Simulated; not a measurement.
# AlBrH2O2: harmonic frequencies at the relaxed geometry from a Python script

At which frequencies does AlBrH2O2 vibrate? A script is to give harmonic frequencies at the relaxed geometry; the system is AlBrH2O2.

Computed with an electronic-structure code, driven from Python. Level of theory: B3LYP/def2-SVP.

### 1 The system

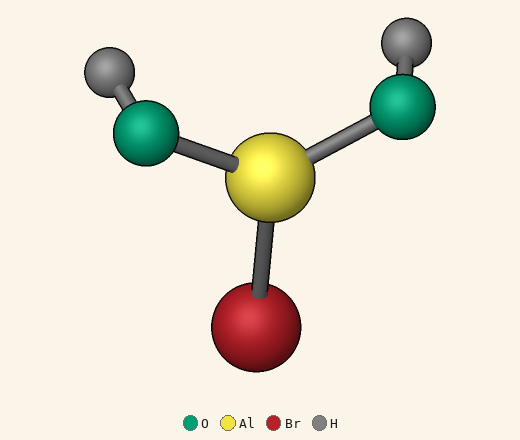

The structure that the script starts from, seen from a chosen angle (oxygen teal, aluminium yellow, bromine red, hydrogen grey).

Input file albrh2o2.xyz:

```xyz
6

O     0.02730    1.22230   -1.19180
Al    0.00480   -0.31860   -0.27790
O     1.26290   -0.60710    0.98300
Br   -1.55500   -1.96620   -0.71670
H    -0.59410    1.85420   -0.67650
H     0.89610   -0.24860    1.83370
```

### 2 The code

albrh2o2.py

```python
import itertools

import dft
from ase.data import atomic_numbers, covalent_radii
import numpy as np

system = dft.Crystal.molecule_from_extxyz("albrh2o2.xyz")

model = system.calculation().basis(gaussian="def2-SVP").functional("b3lyp")
symbols = [site.symbol for site in system.cartesian_sites]
start = np.array([site.position_ang for site in system.cartesian_sites], dtype=float)
summary = model.relax(force_tolerance=0.003).run(threads=1, pin="off").report
end = np.array(summary["positions_ang"])

radius = [covalent_radii[atomic_numbers[s]] for s in symbols]
span = lambda where, i, j: np.linalg.norm(where[i] - where[j])
bonded = [(i, j) for i, j in itertools.combinations(range(len(symbols)), 2) if min(span(start, i, j), span(end, i, j)) < 1.2 * (radius[i] + radius[j])]
print("pair        before    after (A)")
for i, j in bonded:
    print(f"{symbols[i]}{i}-{symbols[j]}{j}".ljust(10), f"{span(start, i, j):8.4f} {span(end, i, j):8.4f}")
for first, second in list(itertools.combinations(bonded, 2)):
    shared = set(first) & set(second)
    if shared and symbols[(j := shared.pop())] != "H":
        i, k = sorted((set(first) | set(second)) - {j})
        u, v = end[i] - end[j], end[k] - end[j]
        angle = np.degrees(np.arccos(np.clip(u @ v / np.linalg.norm(u) / np.linalg.norm(v), -1, 1)))
        print(f"final angle {symbols[i]}{i}-{symbols[j]}{j}-{symbols[k]}{k}: {angle:.2f} deg")

minimum = dft.Crystal.molecule()
for symbol, place in zip(symbols, end):
    minimum = minimum.atom(symbol, place.tolist())
vibrating = (
    minimum.calculation()
    .basis(gaussian="def2-SVP")
    .functional("b3lyp")
    .phonons(temperatures=(200, 600, 100))
)
vib = vibrating.run(threads=1, pin="off").report["vibrations"]
sums = vib["harmonic_sums"]
modes = [m["omega_inv_cm"] for m in sums["modes_at_gamma"] if m["rigid_motion"] == "no"]
for number, w in enumerate(modes, start=1):
    print(f"mode {number:2d} {w:9.1f} 1/cm {w / 8065.544 * 1000:8.2f} meV")
print("imaginary modes:", sum(w < 0 for w in modes), " zero-point energy:", round(sums["zero_point_energy_ev"], 4), "eV")
print("T (K)   F_vib (eV)   S_vib (meV/K)   C_vib (meV/K)")
for row in zip(sums["temperatures_k"], sums["vibrational_free_energy_ev"], vib["entropy_ev_per_k"], vib["heat_capacity_ev_per_k"]):
    print(f"{row[0]:6.1f} {row[1]:11.4f} {1000 * row[2]:13.4f} {1000 * row[3]:15.4f}")
```

### 3 What the engine is handed

The package turns the script's settings into the engine's input (first run):

```yaml
crystal:
  periodic: [false, false, false]
  atoms:
    - { symbol: O, position_ang: [0.0273, 1.2223, -1.1918] }
    - { symbol: Al, position_ang: [0.0048, -0.3186, -0.2779] }
    - { symbol: O, position_ang: [1.2629, -0.6071, 0.983] }
    - { symbol: Br, position_ang: [-1.555, -1.9662, -0.7167] }
    - { symbol: H, position_ang: [-0.5941, 1.8542, -0.6765] }
    - { symbol: H, position_ang: [0.8961, -0.2486, 1.8337] }
basis:
  gaussian:
    orbitals: def2-SVP
hamiltonian:
  xc: b3lyp
relax:
  f_tol: 0.003
```

### 4 Running it

The run is started by

```sh
$ python albrh2o2.py
```

Standard output:

```text
pair        before    after (A)
O0-Al1       1.7917   1.6954
O0-H4        1.0252   0.9612
Al1-O2       1.8044   1.6921
Al1-Br3      2.3109   2.2524
O2-H5        0.9934   0.9618
final angle Al1-O0-H4: 126.29 deg
final angle O0-Al1-O2: 120.12 deg
final angle O0-Al1-Br3: 122.28 deg
final angle O2-Al1-Br3: 117.59 deg
final angle Al1-O2-H5: 124.15 deg
mode  1     168.1 1/cm    20.85 meV
mode  2     207.5 1/cm    25.72 meV
mode  3     247.0 1/cm    30.62 meV
mode  4     327.9 1/cm    40.65 meV
mode  5     344.0 1/cm    42.66 meV
mode  6     389.2 1/cm    48.25 meV
mode  7     568.9 1/cm    70.53 meV
mode  8     585.4 1/cm    72.58 meV
mode  9     824.7 1/cm   102.25 meV
mode 10     963.1 1/cm   119.41 meV
mode 11    3917.9 1/cm   485.76 meV
mode 12    3926.9 1/cm   486.87 meV
imaginary modes: 0  zero-point energy: 0.7731 eV
T (K)   F_vib (eV)   S_vib (meV/K)   C_vib (meV/K)
 200.0      0.7545        0.2757          0.4301
 300.0      0.7164        0.4815          0.5820
 400.0      0.6590        0.6624          0.6725
 500.0      0.5848        0.8189          0.7281
 600.0      0.4959        0.9550          0.7643
```

It took 2.1 min on 1 thread of Arm Neoverse V1, shared host; peak memory 0.26 GiB.

### 5 Inputs of later runs

The engine's inputs for the other runs:

Run 2, against run 1:

```diff
@@ -4,6 +4,6 @@
-    - { symbol: O, position_ang: [0.0273, 1.2223, -1.1918] }
-    - { symbol: Al, position_ang: [0.0048, -0.3186, -0.2779] }
-    - { symbol: O, position_ang: [1.2629, -0.6071, 0.983] }
-    - { symbol: Br, position_ang: [-1.555, -1.9662, -0.7167] }
-    - { symbol: H, position_ang: [-0.5941, 1.8542, -0.6765] }
-    - { symbol: H, position_ang: [0.8961, -0.2486, 1.8337] }
+    - { symbol: O, position_ang: [-0.08680086604728186, 1.3227994321969188, -0.5980687562484881] }
+    - { symbol: Al, position_ang: [-0.13095108521708998, -0.2823952332283627, -0.054085083477350034] }
+    - { symbol: O, position_ang: [0.8823681834898831, -0.7800549692082557, 1.2064047636029187] }
+    - { symbol: Br, position_ang: [-1.5084012079375397, -1.8202982714807787, -0.9545306306188287] }
+    - { symbol: H, position_ang: [-0.6194350845033127, 1.699009147998304, -1.3042834909073915] }
+    - { symbol: H, position_ang: [1.5052200602153414, -0.2030601062778258, 1.6583631976491402] }
@@ -15,2 +15,5 @@
-relax:
-  f_tol: 0.003
+phonons:
+  temperatures:
+    t_min: 200.0
+    t_max: 600.0
+    t_step: 100.0
```

### 6 Run by run

From the records of these 2 runs:

| run | kind of run | energy from run 2 (eV) | SCF cycles in all | CPU time (s) |
| --- | --- | --- | --- | --- |
| 1 | relaxation | 0.0000 | 99 | 43 |
| 2 | phonons | 0.0000 | 231 | 83 |

### 7 How the relaxation of run 1 went

Relaxation path:

```csv
step,E - E(step 1) (eV),largest force component (eV/Å)
1,0.0000,2.2771
2,-0.2589,1.3570
3,-0.3977,0.3184
4,-0.4495,0.5725
5,-0.4846,1.7531
6,-0.6447,0.3768
7,-0.6922,0.3262
8,-0.7093,0.2458
9,-0.7421,0.1704
10,-0.7439,0.0750
11,-0.7441,0.0084
12,-0.7442,0.0014
```

Step 1 is the start.

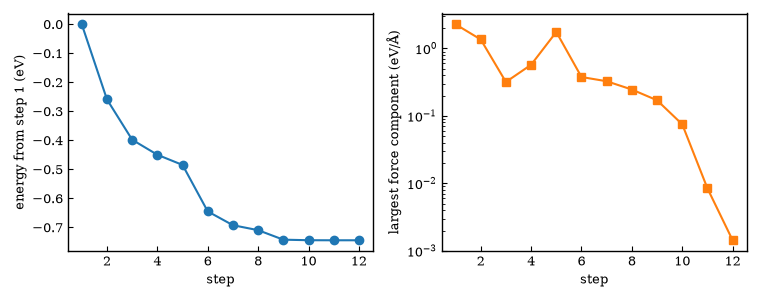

Energy and largest force along the relaxation.

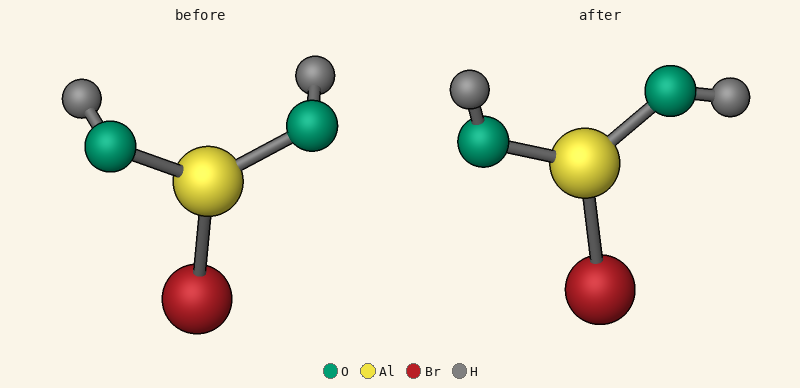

The structure before (left) and after (right) the relaxation, drawn at the same scale.

Before: Bond lengths: O1–Al2 1.792 Å, Al2–O3 1.804 Å, Al2–Br4 2.311 Å, O1–H5 1.025 Å, O3–H6 0.993 Å. Angles: O1–Al2–O3 119.0°, O1–Al2–Br4 121.7°, O3–Al2–Br4 119.3°, Al2–O1–H5 105.4°, Al2–O3–H6 106.5°.

After: Bond lengths: O1–Al2 1.695 Å, Al2–O3 1.692 Å, Al2–Br4 2.252 Å, O1–H5 0.961 Å, O3–H6 0.962 Å. Angles: O1–Al2–O3 120.1°, O1–Al2–Br4 122.3°, O3–Al2–Br4 117.6°, Al2–O1–H5 126.3°, Al2–O3–H6 124.2°.

### 8 Vibrations

Frequencies (cm⁻¹; negative: imaginary): 168, 207, 247, 328, 344, 389, 569, 585, 825, 963, 3918, 3927.

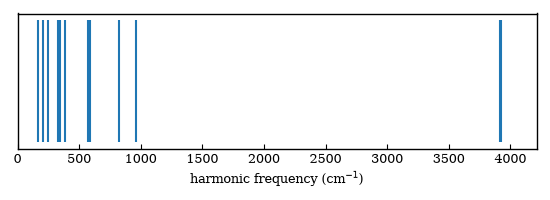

The harmonic frequencies as lines of equal height (no intensities).

### 9 Outcome

| quantity | value |
| --- | --- |
| runs compared | 2 |
| moves of the relaxation of run 1 | 11 |
| energy gained in run 1 | 0.744 eV |
| last largest force component of run 1 | 0.0014 eV/Å |
| highest frequency | 3927 cm⁻¹ |
| imaginary modes | 0 |
| zero-point energy | 0.773 eV |

In words: Run 1: After 11 moves the largest shift is 0.647 Å, of atom 5 (H). All frequencies are real, so the geometry is a minimum. The values are harmonic; measured fundamentals also hold anharmonic shifts, mostly downward for stretches. The frequencies are harmonic and unscaled, in a modest basis. b3lyp holds the VWN-RPA fit, as in Gaussian; the form of ORCA and Turbomole is b3lyp5. The result belongs to the one conformer reached from this start, and soft torsions count as harmonic oscillators.
